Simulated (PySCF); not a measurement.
## Geometry relaxation, with input and output: CH5ClSSi

System: CH5ClSSi, SMILES [SiH3]Cl.C=S.
Method: PBE0-D3(BJ)/def2-SVPD geometry optimisation, gas phase (PySCF 2.14.0).

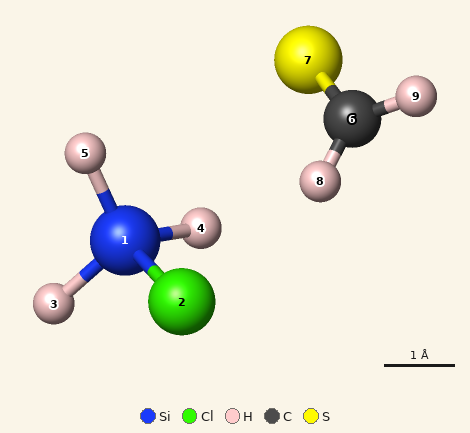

Fig. 1: The starting structure (ball-and-stick view, seen at a tilt; atoms are numbered from 1 in the order of the input).

**Input**
```
{"job": {"xc": "PBE0", "basis": "def2-SVPD", "d3": "d3bj", "grid": 2, "kind": "geom", "shake": 0.01}, "charge": 0, "multiplicity": 1, "parts": [{"atoms": "0-4", "charge": 0, "multiplicity": 1}, {"atoms": "5-8", "charge": 0, "multiplicity": 1}]}
Si     0.031188     0.126344     0.089233
Cl     1.886134    -0.189681    -0.563410
H     -0.888340    -0.643745    -0.777862
H     -0.219850     1.578995    -0.062847
H     -0.072199    -0.294656     1.460555
C      3.205069     2.254118     1.764981
S      1.784405     2.510859     2.440717
H      3.365599     1.484458     1.015427
H      4.073422     2.842863     2.061013
```

The first line tells a small driver script what to run in PySCF; the rest is the geometry in Å.

Launched with:
```bash
OMP_NUM_THREADS=1 python <driver script> task.json out
```

**What the program printed**
```
step   0  E = -1188.15199172  max force = 0.039297
step   1  E = -1188.15718244  max force = 0.006026
step   2  E = -1188.15730256  max force = 0.003532
step   3  E = -1188.15729306  max force = 0.003515
step   4  E = -1188.15739104  max force = 0.000964
step   5  E = -1188.15739930  max force = 0.000565
step   6  E = -1188.15741267  max force = 0.000281
optimisation converged
```

**Trajectory as extended XYZ (Å, eV, eV/Å), 7 frames, from step=0 to step=6**
```
9
Properties=species:S:1:pos:R:3:forces:R:3 step=0 energy=-32331.26250
Si    0.0312    0.1263    0.0892   -1.6258   0.8335  -0.1642
Cl    1.8861   -0.1897   -0.5634    2.0208  -0.4422  -0.6841
H    -0.8883   -0.6438   -0.7779   -0.1392  -0.1295  -0.0870
H    -0.2198    1.5790   -0.0629   -0.1628   0.0671   0.0239
H    -0.0722   -0.2947    1.4606   -0.1053  -0.3142   0.9200
C     3.2051    2.2541    1.7650    0.4348   0.0847   0.0876
S     1.7844    2.5109    2.4407   -0.7500   0.0462   0.2454
H     3.3656    1.4845    1.0154    0.0272  -0.2789  -0.3273
H     4.0734    2.8429    2.0610    0.3004   0.1333  -0.0144
9
Properties=species:S:1:pos:R:3:forces:R:3 step=1 energy=-32331.40374
Si    0.0188    0.3673   -0.0343    0.3099  -0.1279  -0.1074
Cl    1.9813   -0.0019   -0.7244   -0.2944   0.0476   0.0744
H    -0.8783   -0.4453   -0.9040    0.0167   0.0253  -0.0002
H    -0.2684    1.8126   -0.1870   -0.0003   0.0539  -0.0073
H    -0.0634   -0.0885    1.3719   -0.0218  -0.0162   0.0514
C     3.4188    2.2063    1.6509    0.0284  -0.0389  -0.0902
S     1.9610    2.4340    2.2925   -0.0477   0.0214   0.0177
H     3.5833    1.4502    0.8696    0.0017   0.0377   0.0235
H     4.2909    2.7988    1.9572    0.0075  -0.0029   0.0380
9
Properties=species:S:1:pos:R:3:forces:R:3 step=2 energy=-32331.40701
Si    0.0242    0.3622   -0.0296    0.1816  -0.0324  -0.0572
Cl    1.9731   -0.0105   -0.7293   -0.1553   0.0243   0.0541
H    -0.8751   -0.4412   -0.9033   -0.0110   0.0057   0.0002
H    -0.2575    1.8120   -0.1825    0.0028  -0.0056   0.0105
H    -0.0642   -0.0959    1.3782   -0.0094  -0.0035   0.0047
C     3.4147    2.2126    1.6432    0.0385  -0.0370   0.0501
S     1.9559    2.4398    2.2853   -0.0161   0.0105  -0.0338
H     3.5876    1.4550    0.8668   -0.0258   0.0274  -0.0284
H     4.2875    2.7961    1.9659   -0.0053   0.0105  -0.0001
9
Properties=species:S:1:pos:R:3:forces:R:3 step=3 energy=-32331.40675
Si    0.0365    0.3522   -0.0209   -0.0940   0.1068   0.0406
Cl    1.9602   -0.0284   -0.7331    0.1245  -0.0254  -0.0075
H    -0.8721   -0.4325   -0.9001   -0.0388  -0.0200   0.0033
H    -0.2350    1.8082   -0.1690    0.0008  -0.0695   0.0267
H    -0.0641   -0.1107    1.3881    0.0116   0.0086  -0.0512
C     3.4154    2.2083    1.6502   -0.0819   0.1808  -0.0788
S     1.9418    2.4516    2.2547    0.0495  -0.0378   0.0145
H     3.5863    1.4748    0.8528    0.0317  -0.0725   0.0039
H     4.2821    2.7991    1.9784   -0.0035  -0.0711   0.0485
9
Properties=species:S:1:pos:R:3:forces:R:3 step=4 energy=-32331.40942
Si    0.0358    0.3544   -0.0227   -0.0425   0.0269   0.0115
Cl    1.9671   -0.0261   -0.7258    0.0496  -0.0141  -0.0050
H    -0.8757   -0.4336   -0.8987   -0.0055  -0.0032   0.0037
H    -0.2386    1.8067   -0.1667   -0.0015  -0.0091   0.0068
H    -0.0626   -0.1086    1.3839    0.0033  -0.0049  -0.0079
C     3.4127    2.2183    1.6398   -0.0231  -0.0157   0.0220
S     1.9423    2.4469    2.2555    0.0097   0.0142  -0.0078
H     3.5870    1.4707    0.8547    0.0185   0.0131  -0.0237
H     4.2831    2.7947    1.9820   -0.0084  -0.0072   0.0004
9
Properties=species:S:1:pos:R:3:forces:R:3 step=5 energy=-32331.40964
Si    0.0359    0.3546   -0.0221   -0.0147   0.0023   0.0040
Cl    1.9709   -0.0275   -0.7206    0.0115  -0.0064  -0.0029
H    -0.8761   -0.4340   -0.8975    0.0038   0.0011   0.0003
H    -0.2394    1.8062   -0.1640    0.0007   0.0025   0.0000
H    -0.0622   -0.1101    1.3833    0.0004  -0.0055   0.0047
C     3.4103    2.2164    1.6381    0.0197   0.0218   0.0175
S     1.9408    2.4506    2.2532   -0.0017  -0.0156  -0.0253
H     3.5927    1.4740    0.8493   -0.0290   0.0048  -0.0064
H     4.2790    2.7923    1.9840    0.0094  -0.0050   0.0082
9
Properties=species:S:1:pos:R:3:forces:R:3 step=6 energy=-32331.41001
Si    0.0372    0.3532   -0.0199   -0.0145   0.0008   0.0083
Cl    1.9724   -0.0320   -0.7163    0.0092  -0.0036  -0.0046
H    -0.8756   -0.4336   -0.8960    0.0049   0.0002  -0.0022
H    -0.2372    1.8052   -0.1600    0.0017   0.0003  -0.0024
H    -0.0623   -0.1139    1.3847   -0.0006  -0.0026   0.0050
C     3.4103    2.2192    1.6366    0.0085   0.0036  -0.0022
S     1.9370    2.4512    2.2429   -0.0050  -0.0029  -0.0072
H     3.5922    1.4803    0.8445   -0.0094   0.0084  -0.0042
H     4.2789    2.7909    1.9898    0.0052  -0.0042   0.0095
```

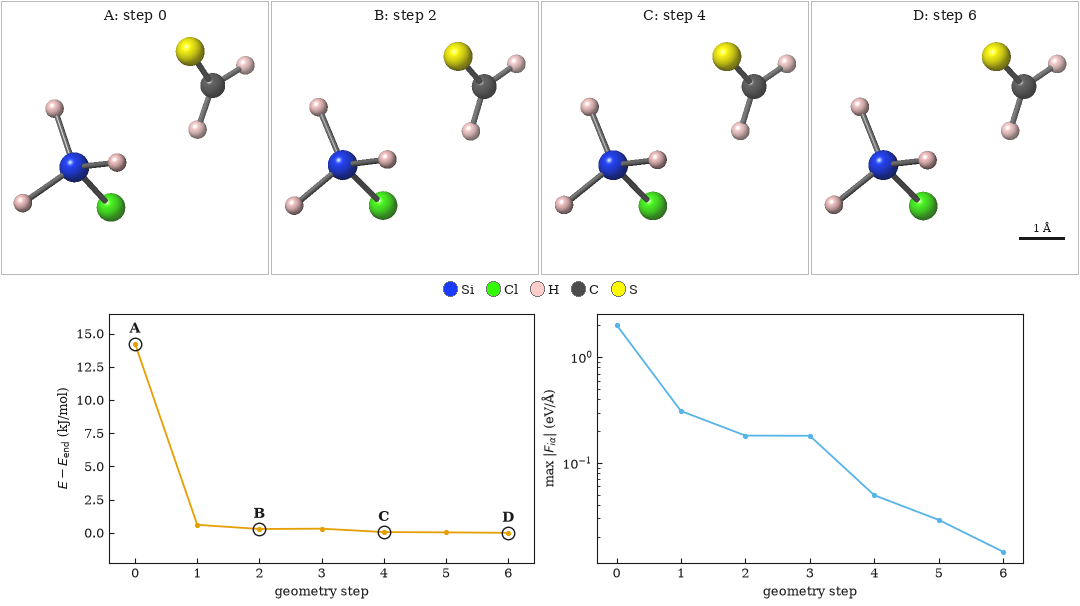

Fig. 2: Frames of the relaxation (ball-and-stick view, seen at a tilt) above the curves, on which the letters mark them (steps are counted from 0).

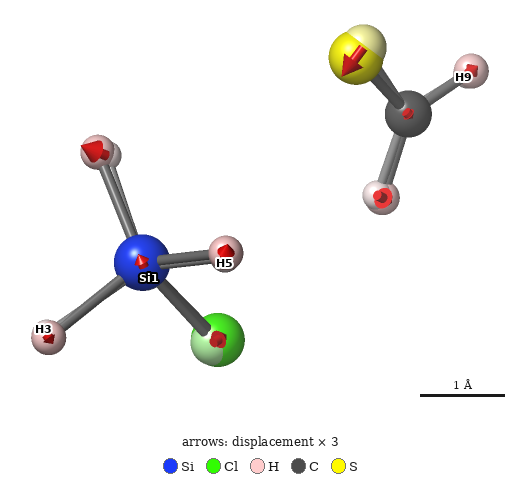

Fig. 3: Start (faint) and end (solid) with the displacements as red arrows, magnified 3 times (ball-and-stick view, seen at a tilt). The two geometries are laid on each other by the best rigid fit. After 6 geometry steps the energy has fallen by 14.2 kJ/mol. The largest force component goes from 2 to 0.015 eV/Å. The atom that moves furthest after the best rigid fit is S7 (0.15 Å). By element the largest moves are S 0.15 Å, H 0.13 Å, Cl 0.08 Å, Si 0.06 Å, C 0.04 Å. Distances before and after: Si1–Cl2 1.992 → 2.092 Å, Si1–H5 1.438 → 1.484 Å, C6–S7 1.594 → 1.610 Å, C6–H8 1.086 → 1.098 Å. Among the angles that change: Cl2–Si1–H4 106.2° → 108.6°. (Atoms are counted from 1 in the order of the input.)

**Summary**

- outcome: converged
- total energy: −1188.157413 hartree
- dipole moment: 0.41 D
- point group: C1
- hardware: 1 CPU thread, shared host
- wall time: 75 s
- peak memory: 0.61 GiB

Hardware used: one thread of Arm Neoverse N1. The machine was shared with other jobs.
